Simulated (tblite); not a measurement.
## C$_{5}$H$_{8}$FO$_{2}$ (charge −1): frequency calculation

System: C$_{5}$H$_{8}$FO$_{2}$, charge −1.
Method: GFN2-xTB harmonic vibrations, gas phase (tblite 0.8.0).

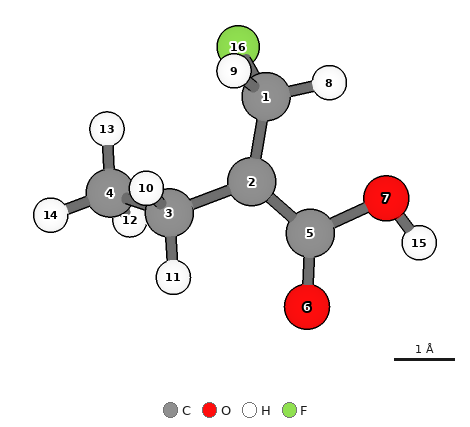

**Figure 1.** The input geometry (ball-and-stick view, seen at a tilt; atoms are numbered from 1 in the order of the input).

### Summary

- outcome: converged
- total energy: −758.1518 eV
- zero-point energy: 76.5010 kcal/mol
- hardware: 1 CPU thread, shared host
- peak memory: 0.29 GiB

### Input file
```
{"job": {"kind": "ir", "xc": "GFN2-xTB", "basis": "xTB"}, "charge": -1, "multiplicity": 1}
C      1.012470     0.672709    -1.135832
C      0.490085     0.213674     0.149379
C     -0.940417     0.533154     0.494664
C     -1.952654    -0.331888    -0.265648
C      1.254716    -0.503812     1.035873
O      0.953795    -0.923382     2.170489
O      2.595409    -0.754433     0.623767
H      2.102035     0.632756    -1.177031
H      0.643095     1.669499    -1.420805
H     -1.155144     1.590850     0.276265
H     -1.069333     0.371551     1.567051
H     -1.797980    -1.378811    -0.015423
H     -1.815593    -0.214752    -1.338468
H     -2.979841    -0.058096    -0.011378
H      2.973993    -1.248993     1.361496
F      0.611117    -0.125017    -2.287449
```

The first line tells a small driver script what to run in tblite; the rest is the geometry in Å.

Command:
```bash
OMP_NUM_THREADS=1 python <driver script> task.json out
```

### What the program printed
```
mode    cm-1     km/mol
  1      54.9      2.30
  2      89.3      3.48
  3     122.1      2.27
  4     135.9      2.69
  5     191.8      2.48
  6     245.9      3.14
  7     331.9     10.38
  8     340.3      9.81
  9     423.2     62.24
 10     441.9     70.13
 11     499.7     12.86
 12     571.3     75.62
 13     632.2     67.73
 14     673.7    312.14
 15     757.4     18.30
 16     813.8     22.42
 17     899.9     63.97
 18     969.8    177.87
 19    1025.3     20.75
 20    1074.1     13.92
 21    1079.8    125.61
 22    1146.5     15.82
 23    1221.8     52.57
 24    1256.6     18.09
 25    1275.4     43.42
 26    1301.8     32.08
 27    1333.6     24.31
 28    1392.6     54.98
 29    1395.7     82.38
 30    1424.5      2.14
 31    1478.8      2.54
 32    1507.1      0.20
 33    1515.1      1.31
 34    1731.3    750.26
 35    2833.7      9.87
 36    2841.5    278.14
 37    2949.8    142.77
 38    2972.8     67.08
 39    2974.2     28.95
 40    3027.7     54.59
 41    3033.9     36.98
 42    3524.5      6.40
ZPE 320.080  H(298)-E 346.951  G(298)-E 231.306 kJ/mol  S 387.88 J/(mol K)
```

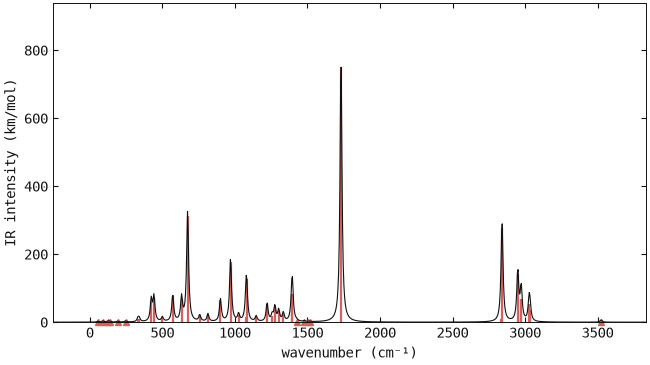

**Figure 2.** Harmonic infrared spectrum, unscaled: sticks (degenerate modes added up, dark ones marked on the axis) with a Lorentzian envelope of 16 cm⁻¹ full width, scaled to the tallest stick. 42 modes from 55 to 3524 cm⁻¹, none imaginary. The strongest line is at 1731 cm⁻¹ (750 km/mol).

Timing: the GFN2-xTB harmonic vibrations run behind this (16 atoms in its input) took 0.5 s of wall time on one thread of Arm Neoverse V1. The machine was shared with other jobs, which can slow a run.
